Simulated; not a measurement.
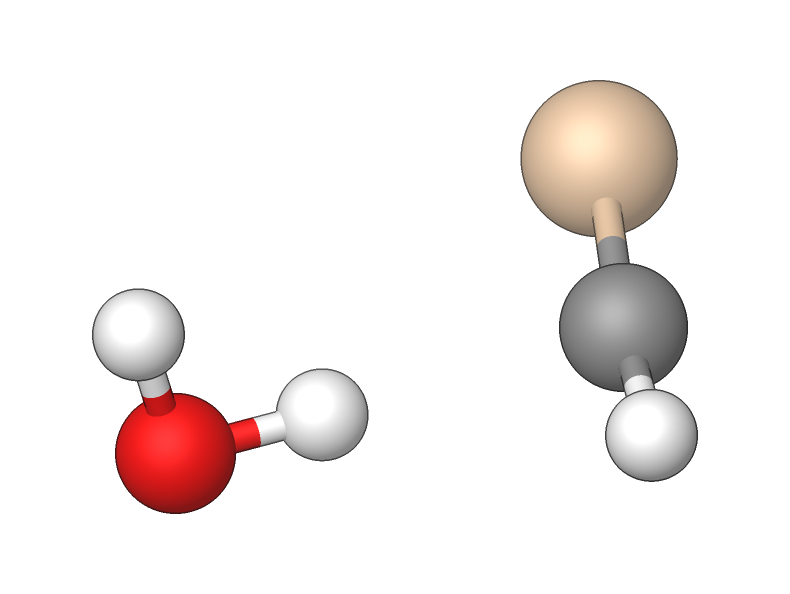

Rendered structure (ball-and-stick style). Every bond is drawn as one stick, whatever its order. Colours: carbon grey, oxygen red, silicon light orange, hydrogen white.

The species has charge −1 and is a spin singlet. The geometry was computed by an optimisation with PBE-D4/def2-SVPD. No frequency run is at hand to confirm it as a minimum.

**What is the molecular formula?**

CH₃OSi⁻, 6 atoms: 1 carbon, 3 hydrogen, 1 oxygen and 1 silicon. Judged by distances it falls into 2 fragments: CHSi, H2O.

**Give the symmetry (Schoenflies symbol).**

C1.

**How many atoms are distinct by symmetry?**

6: 1 C, 1 O, 1 Si, 1 H, 1 H, 1 H.

**How many bonds of each kind are drawn?**

2 O–H, 1 C–Si, 1 C–H. Sticks follow a distance rule.

The calculation behind this (6 atoms in its input) took 30 s on 2 threads of Arm Neoverse V2. The host was shared with other jobs. The program was a development build.
